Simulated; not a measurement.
## GdCl₃: geometry relaxation (part 1 of 3)

GdCl₃ (P1, 16 atoms in the cell), computed with DFT PBEsol+U, scalar-relativistic, plane waves, PAW, Ueff = 6 eV on Gd f, spin-polarised.

The structure was built on a prototype by a generator; it need not be a known phase. It belongs to a series of runs on one base structure; here: the perfect supercell shaken and relaxed. Figures and captions count atoms from 1; the log counts them from 0 in places.

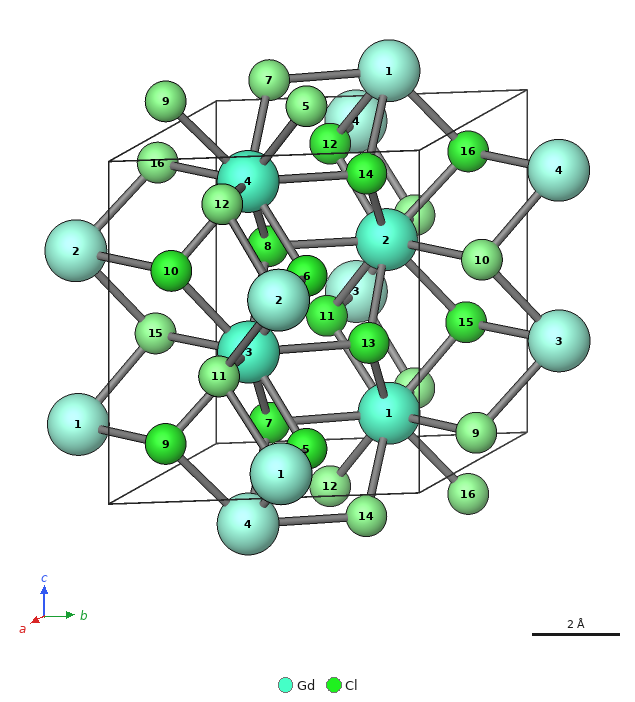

Fig. 1: The starting structure (ball-and-stick view of the cell of the calculation, seen slightly off an axis; neighbours outside the cell are drawn fainter; atoms are numbered from 1 in the order of the input). An atom can appear more than once, as a periodic image.

Input
```yaml
crystal:
  lattice:
    - [-3.6620873982, 6.3429214412, 0.0]
    - [-3.6620874032, -6.3429214383, 0.0]
    - [0.0, 0.0, 8.1260224751]
  atoms:
    - { symbol: Gd, position: [0.3311694183, 0.6705260826, 0.1250355476], spin: 7.68 }
    - { symbol: Gd, position: [0.3311802964, 0.6624358831, 0.6323500065], spin: 7.68 }
    - { symbol: Gd, position: [0.6768319176, 0.3383442366, 0.3755842632], spin: 7.68 }
    - { symbol: Gd, position: [0.6617620715, 0.3317546774, 0.871212501], spin: 7.68 }
    - { symbol: Cl, position: [0.9038508687, 0.6037631954, 0.1246568628] }
    - { symbol: Cl, position: [0.913592183, 0.6075886548, 0.6314161107] }
    - { symbol: Cl, position: [0.3929926068, 0.3063695645, 0.1203502594] }
    - { symbol: Cl, position: [0.391112047, 0.3012595783, 0.6351848862] }
    - { symbol: Cl, position: [0.6904763041, 0.0762444815, 0.1184095398] }
    - { symbol: Cl, position: [0.6877700539, 0.0937050583, 0.6225941241] }
    - { symbol: Cl, position: [0.0842477026, 0.3851255625, 0.3750255621] }
    - { symbol: Cl, position: [0.0925850399, 0.3984535952, 0.8787817403] }
    - { symbol: Cl, position: [0.6100401535, 0.7020893185, 0.3787317309] }
    - { symbol: Cl, position: [0.6130057858, 0.6955449572, 0.8735294227] }
    - { symbol: Cl, position: [0.3080602429, 0.9109232838, 0.3787175777] }
    - { symbol: Cl, position: [0.3027695849, 0.9158303057, 0.8763665315] }
basis:
  ecutwfc: 420
  xc_grid: 2
kpoints:
  mp_grid: { grid: [2, 2, 2], shift: [0.0, 0.0, 0.0] }
hamiltonian:
  xc: pbesol
  hubbard: { sites: [{ species: Gd, l: f, u_eff: 6.0 }] }
scf:
  occupations: { method: gaussian, width: 0.02 }
  lower_state_search: "off"
output:
  forces: true
  stress: false
  eigenvalues: true
  populations: true
  hubbard: { sites: [{ species: Gd, l: f }] }
magnetization:
  spin_polarized: true
relax:
  adjacent_minimum: "off"
  f_tol: 0.03
  max_steps: 25
```

Hardware: 8 threads of Intel Xeon (Sapphire Rapids), 32 GiB of memory available, shared host.

Command:
```bash
dft run input.yaml --threads 8 --pin off --max-ram 14336MiB --backend cpu --events-out ev --progress --plain --runs-dir out
```

Output
```
Gd: projections on atomic orbitals take those of the free atom [Kr 4d10] 4f7 5s2 5p6 5d1 6s2, of charge +0.00 (hamiltonian.pseudopotentials.projection_atoms); the dataset's partial waves leave at most 2.5e-4 of an orbital's norm unspanned inside its sphere
Cl: projections on atomic orbitals take those of the free atom [Ne] 3s2 3p5, of charge +0.00 (hamiltonian.pseudopotentials.projection_atoms); the dataset's partial waves leave at most 2.1e-7 of an orbital's norm unspanned inside its sphere
Engine: dft, x86_64-unknown-linux-gnu
Pseudopotentials: kind: paw
Pseudopotential: Gd, paw, valence charge 18, recommended cutoff 420 eV (normal), Gd.paw
Pseudopotential: Cl, paw, valence charge 7, recommended cutoff 420 eV (normal), Cl.paw
Functional definition: PBEsol
  exchange = pbesol_x
  correlation = pbesol_c
Crystal: 16 atoms, lattice volume = 377.508 Å³
Basis set: ecut = 420 eV, 7347 PW (Γ), exchange–correlation on 100×100×120 points (8 copies of the dense FFT grid, shifted against one another)
Bands: 113, of which v1, the nominal top of the filled ones, is band 78 counted from 1 (77 counted from 0)
Symmetry: 1 space group operations
Space group: P1 (ITA 1), of the structure as read, at distance tolerance 7.2e-5 Å
Magnetic group: BNS 1.1 (UNI 1), of the structure as read, at distance tolerance 7.2e-5 Å
k-points: 8
Non-local potential: Gd, projectors of the file, l = 0: 3, l = 1: 2, l = 2: 2, l = 3: 3
Non-local potential: Cl, projectors of the file, l = 0: 2, l = 1: 2, l = 2: 2
PAW form: soft (Blöchl's): semilocal exchange-correlation on the pseudo side does not see the compensation charge
PAW frozen core: Gd, regenerated for the run's functional, and the local potential with it (the file was generated under x = pbe(κ = 0.804, μ = 0.2195149727645171), c = pbe(β = 0.06672455060314922))
PAW frozen core: Cl, regenerated for the run's functional, and the local potential with it (the file was generated under x = pbe(κ = 0.804, μ = 0.2195149727645171), c = pbe(β = 0.06672455060314922))
PAW one-centre angular grid: Gd, 590 points (default); XC on 64 Gauss nodes
PAW one-centre angular grid: Cl, 110 points (default); XC on 64 Gauss nodes
Initial density: superposition of atomic densities (chi_scale 0.1, normalization cell, long waves kept (reshape's long-wave potential 0.08 eV rms))
Starting moments: Σ|m| = 30.72 μB on 4 of 16 sites
Initial wavefunctions: pseudopotential atomic-orbital guess
Functional: x = pbesol(κ = 0.804, μ = 0.12345679012345678), c = pbesol(β = 0.046)
SCF iter   1: F=—  HF=-49691.872797 eV  |F-HF|=—  |Δ(HF+E_count)|=         —  Δρ=3.98e-1 (↑1.64e-1 ↓3.98e-1)  dr2=1.59e3  dr2_m=6.37e1  M=9.117 μB ∫|m|=9.127 μB  β_m=0.30  ethr=3.10e-3  ⟨swp⟩=6.0  Hψ=6649  notcnv=0  defer=10
preconditioner: auto → Kerker (q_TF=auto, 2.355 Å⁻¹)  [metal: Δε(μ)=0.004 eV  Ē_g=9.934 eV  σ=0.020 eV  W_gap=0.11  n_scr=84 (ndim 8)  ℏωp=22.3 eV  f_vac=0.078  D(μ)=47.26/eV (n_scr^D=708)]
spin=Collinear: Kerker preconditioning applied to the charge; magnetization (m = ρ↑ − ρ↓) channel mixes plain (no charge-response kernel on spin).
SCF iter   2: F=—  HF=-49837.992122 eV  |F-HF|=—  |Δ(HF+E_count)|=    1.46e2  Δρ=4.45e-1 (↑4.45e-1 ↓2.55e-1)  dr2=1.63e3  dr2_m=5.40e1  M=16.201 μB ∫|m|=16.201 μB  β_m=0.30  ethr=3.10e-3  ⟨swp⟩=13.8  Hψ=9158  notcnv=0  defer=309
SCF iter   3: F=—  HF=-49669.597520 eV  |F-HF|=—  |Δ(HF+E_count)|=    1.68e2  Δρ=2.28e-1 (↑1.59e-1 ↓2.28e-1)  dr2=2.47e1  dr2_m=1.26e2  M=28.000 μB ∫|m|=28.991 μB  β_m=1.00  ethr=3.10e-3  ⟨swp⟩=7.1  Hψ=5876  notcnv=0  defer=254
SCF iter   4: F=—  HF=-49640.316913 eV  |F-HF|=—  |Δ(HF+E_count)|=    2.93e1  Δρ=4.57e-2 (↑1.46e-2 ↓4.57e-2)  dr2=9.86e0  dr2_m=1.25e0  M=28.000 μB ∫|m|=29.027 μB  β_m=1.00  ethr=3.10e-3  ⟨swp⟩=7.1  Hψ=5325  notcnv=0  defer=264
SCF iter   5: F=—  HF=-49656.800101 eV  |F-HF|=—  |Δ(HF+E_count)|=    1.65e1  Δρ=1.18e-2 (↑7.72e-3 ↓1.18e-2)  dr2=1.75e0  dr2_m=8.37e-2  M=28.000 μB ∫|m|=28.779 μB  β_m=0.30  ethr=3.10e-3  ⟨swp⟩=5.6  Hψ=5013  notcnv=0  defer=252
Mixer restart at iter 5: flushing history
spin-set hold released at iteration 5 (site moments contracting): the magnetisation degrees of freedom join the quasi-Newton model from the next iteration; the mixer history was flushed
SCF iter   6: F=—  HF=-49667.877237 eV  |F-HF|=—  |Δ(HF+E_count)|=    1.11e1  Δρ=8.22e-3 (↑5.92e-3 ↓8.22e-3)  dr2=1.29e0  dr2_m=2.02e-2  M=28.000 μB ∫|m|=28.755 μB  β_m=0.64  ethr=1.12e-3  ⟨swp⟩=3.1  Hψ=3555  notcnv=0  defer=252
SCF iter   7: F=—  HF=-49677.536363 eV  |F-HF|=—  |Δ(HF+E_count)|=    9.66e0  Δρ=3.41e-3 (↑3.41e-3 ↓2.31e-3)  dr2=3.65e-1  dr2_m=7.27e-3  M=28.000 μB ∫|m|=28.661 μB  β_m=0.60  ethr=8.27e-4  ⟨swp⟩=4.8  Hψ=4224  notcnv=0  defer=255
SCF iter   8: F=—  HF=-49677.485119 eV  |F-HF|=—  |Δ(HF+E_count)|=   5.12e-2  Δρ=1.97e-3 (↑1.97e-3 ↓1.68e-3)  dr2=2.47e-1  dr2_m=1.86e-3  M=28.000 μB ∫|m|=28.650 μB  β_m=0.80  ethr=2.34e-4  ⟨swp⟩=5.1  Hψ=3031  notcnv=0  defer=254
SCF iter   9: F=—  HF=-49677.463743 eV  |F-HF|=—  |Δ(HF+E_count)|=   2.14e-2  Δρ=1.09e-3 (↑1.09e-3 ↓1.04e-3)  dr2=1.16e-1  dr2_m=2.33e-4  M=28.000 μB ∫|m|=28.643 μB  β_m=0.90  ethr=1.58e-4  ⟨swp⟩=3.9  Hψ=2458  notcnv=0  defer=252
SCF iter  10: F=—  HF=-49677.460737 eV  |F-HF|=—  |Δ(HF+E_count)|=   3.01e-3  Δρ=4.77e-4 (↑4.77e-4 ↓4.38e-4)  dr2=1.75e-2  dr2_m=1.35e-5  M=28.000 μB ∫|m|=28.636 μB  β_m=0.95  ethr=7.44e-5  ⟨swp⟩=3.6  Hψ=2705  notcnv=0  defer=254
SCF iter  11: F=—  HF=-49677.468121 eV  |F-HF|=—  |Δ(HF+E_count)|=   7.38e-3  Δρ=3.70e-4 (↑3.70e-4 ↓2.21e-4)  dr2=1.71e-3  dr2_m=3.58e-5  M=28.000 μB ∫|m|=28.632 μB  β_m=0.86  ethr=1.12e-5  ⟨swp⟩=3.7  Hψ=3492  notcnv=0  defer=252
SCF iter  12: F=—  HF=-49677.469356 eV  |F-HF|=—  |Δ(HF+E_count)|=   1.24e-3  Δρ=1.20e-4 (↑1.20e-4 ↓1.18e-4)  dr2=4.48e-4  dr2_m=3.42e-6  M=28.000 μB ∫|m|=28.633 μB  β_m=0.91  ethr=1.10e-6  ⟨swp⟩=2.5  Hψ=3196  notcnv=0  defer=252
SCF iter  13: F=—  HF=-49677.470234 eV  |F-HF|=—  |Δ(HF+E_count)|=   8.78e-4  Δρ=5.50e-5 (↑5.50e-5 ↓5.36e-5)  dr2=9.74e-5  dr2_m=3.91e-7  M=28.000 μB ∫|m|=28.633 μB  β_m=0.96  ethr=2.87e-7  ⟨swp⟩=2.0  Hψ=3008  notcnv=0  defer=252
SCF iter  14: F=—  HF=-49677.470474 eV  |F-HF|=—  |Δ(HF+E_count)|=   2.40e-4  Δρ=1.59e-5 (↑1.59e-5 ↓1.55e-5)  dr2=8.19e-6  dr2_m=2.52e-8  M=28.000 μB ∫|m|=28.633 μB  β_m=0.98  ethr=1.44e-8  ⟨swp⟩=13.6  Hψ=11826  notcnv=0
SCF iter  15: F=-49677.470498 eV  HF=-49677.470498 eV  |F-HF|=4.73e-7  |Δ(HF+E_count)|=   2.35e-5  Δρ=3.21e-6 (↑3.21e-6 ↓3.09e-6)  dr2=3.53e-7  dr2_m=1.07e-9  M=28.000 μB ∫|m|=28.633 μB  ethr=5.25e-9  ⟨swp⟩=4.9  Hψ=6770  notcnv=0
SCF 1 converged in 15 iterations: F = -49677.470498 eV  dr2 = 3.53e-7
  greatest PAW one-centre occupation: 0.998 electrons in one spin orbital (limit 2), on the Gd atom at site 3 (counted from 0), in its partial waves of l = 0
relax step   1: F+E_penalty+E_count = -49677.47049822 eV  Δ(F+E_penalty+E_count) = +0.000e0 eV  max|allowed force component| = 5.543e-1 eV/Å  Δτ_max = 0.0000 Å  (15 SCF iters, dr2 threshold 2.25e-5 eV, accepted)
Initial density: handed on by an earlier stage of this run
Starting moments: Σ|m| = 30.72 μB on 4 of 16 sites; this step starts from the density that it was given
Initial wavefunctions: those handed on with the density
iter 1 solved again at ethr=1.64e-4 eV; its pass at ethr=3.10e-3 eV (dr2=2.56e-1 eV) is discarded
SCF iter   1: F=—  HF=-49676.631608 eV  |F-HF|=—  |Δ(HF+E_count)|=         —  Δρ=3.12e-2 (↑2.67e-2 ↓3.12e-2)  dr2=2.56e-1  dr2_m=2.86e0  M=28.000 μB ∫|m|=28.647 μB  β_m=0.30  ethr=1.64e-4  ⟨swp⟩=2.0  Hψ=6973  notcnv=0  defer=249
preconditioner: auto → Resta (q_TF=auto, 2.355 Å⁻¹)  ε∞=4.2  [insulator: Δε(μ)=3.860 eV  Ē_g=12.941 eV  σ=0.020 eV  W_gap=1.00  n_scr=84 (ndim 8)  ℏωp=23.3 eV  f_vac=0.089  D(μ)=0.00/eV (n_scr^D=0)  ε∞_Penn≈4.2]
spin=Collinear: Resta preconditioning applied to the charge; magnetization (m = ρ↑ − ρ↓) channel mixes plain (no charge-response kernel on spin).
SCF iter   2: F=—  HF=-49677.040757 eV  |F-HF|=—  |Δ(HF+E_count)|=   4.09e-1  Δρ=2.25e-2 (↑1.93e-2 ↓2.25e-2)  dr2=1.10e-1  dr2_m=1.49e0  M=28.000 μB ∫|m|=28.646 μB  β_m=0.65  ethr=1.64e-4  ⟨swp⟩=2.6  Hψ=3170  notcnv=0  defer=249
SCF iter   3: F=—  HF=-49677.525234 eV  |F-HF|=—  |Δ(HF+E_count)|=   4.84e-1  Δρ=4.84e-4 (↑4.70e-4 ↓4.84e-4)  dr2=9.35e-4  dr2_m=5.55e-4  M=28.000 μB ∫|m|=28.646 μB  β_m=0.73  ethr=7.05e-5  ⟨swp⟩=3.7  Hψ=3271  notcnv=0  defer=249
SCF iter   4: F=—  HF=-49677.525265 eV  |F-HF|=—  |Δ(HF+E_count)|=   3.09e-5  Δρ=1.71e-4 (↑1.71e-4 ↓1.48e-4)  dr2=2.91e-4  dr2_m=2.55e-5  M=28.000 μB ∫|m|=28.647 μB  β_m=0.70  ethr=6.00e-7  ⟨swp⟩=2.4  Hψ=3389  notcnv=0  defer=249
SCF iter   5: F=—  HF=-49677.525159 eV  |F-HF|=—  |Δ(HF+E_count)|=   1.06e-4  Δρ=5.92e-5 (↑5.73e-5 ↓5.92e-5)  dr2=5.26e-5  dr2_m=4.11e-6  M=28.000 μB ∫|m|=28.646 μB  β_m=0.72  ethr=1.86e-7  ⟨swp⟩=2.0  Hψ=3091  notcnv=0  defer=249
SCF iter   6: F=-49677.525184 eV  HF=-49677.525173 eV  |F-HF|=1.10e-5  |Δ(HF+E_count)|=   1.41e-5  Δρ=2.13e-5 (↑2.13e-5 ↓2.03e-5)  dr2=1.38e-5  dr2_m=2.12e-7  M=28.000 μB ∫|m|=28.647 μB  ethr=1.23e-8  ⟨swp⟩=12.8  Hψ=8982  notcnv=0
SCF 2 converged in 6 iterations: F = -49677.525184 eV  dr2 = 1.38e-5
  greatest PAW one-centre occupation: 0.998 electrons in one spin orbital (limit 2), on the Gd atom at site 2 (counted from 0), in its partial waves of l = 0
relax step   2: F+E_penalty+E_count = -49677.52518405 eV  Δ(F+E_penalty+E_count) = -5.469e-2 eV  max|allowed force component| = 3.834e-1 eV/Å  Δτ_max = 0.1782 Å  (6 SCF iters, dr2 threshold 1.92e-5 eV, accepted)
```

Cost: the PBEsol+U relaxation behind this (16 atoms in its input) took 31 s (wall time) on 8 threads of Intel Xeon Platinum 8488C (Sapphire Rapids). The machine was shared, so the time is rough. The program was a development build.
